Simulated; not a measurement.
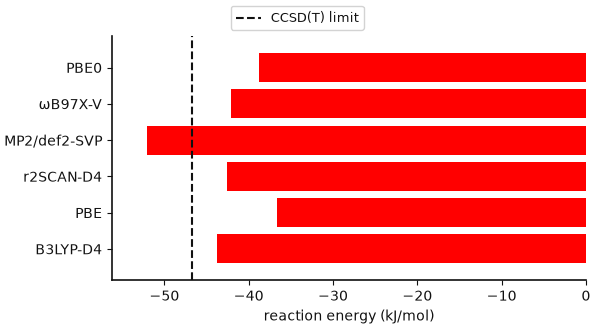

Electronic reaction energy of SnSiH₄Cl₂ ([SiH3][SnH]([Cl])[Cl]) + H₂Se ([SeH2]) → SnH₂SeCl₂ ([Cl][SnH]([Cl])[SeH]) + SiH₄ ([SiH4]) (SMILES in brackets) at several levels (functionals in def2-TZVPP unless a basis is named), isolated molecules at PBE0-D4 triple-zeta geometries, minima by their frequencies, no zero-point or thermal terms. The line is frozen-core CCSD(T) at the basis limit (MP2 extrapolated from triple and quadruple zeta, plus CCSD(T) less MP2 in a smaller set). No dispersion term is added to PBE0 and PBE. The distance of MP2/def2-SVP to the limit includes basis error. Core potentials past Kr.

Q: Which level comes closest to the line (CCSD(T) limit), and which misses most?

A: Closest B3LYP-D4 (−43.8 kJ/mol), against −46.7 kJ/mol; farthest PBE (−36.7 kJ/mol).

Q: Give the values.

A:
```
        level  kJ/mol  less CCSD(T) limit
         PBE0   −38.8                 7.9
      ωB97X-V   −42.1                 4.6
 MP2/def2-SVP   −52.1                −5.4
    r2SCAN-D4   −42.6                 4.1
          PBE   −36.7                10.0
     B3LYP-D4   −43.8                 2.9
CCSD(T) limit   −46.7                 0.0
```

Note: no scalar relativity up to krypton; outer-core shells are correlated without core-valence functions, which makes the correlated values less sure; spin-orbit coupling is left out, and with Sn it can shift these values.
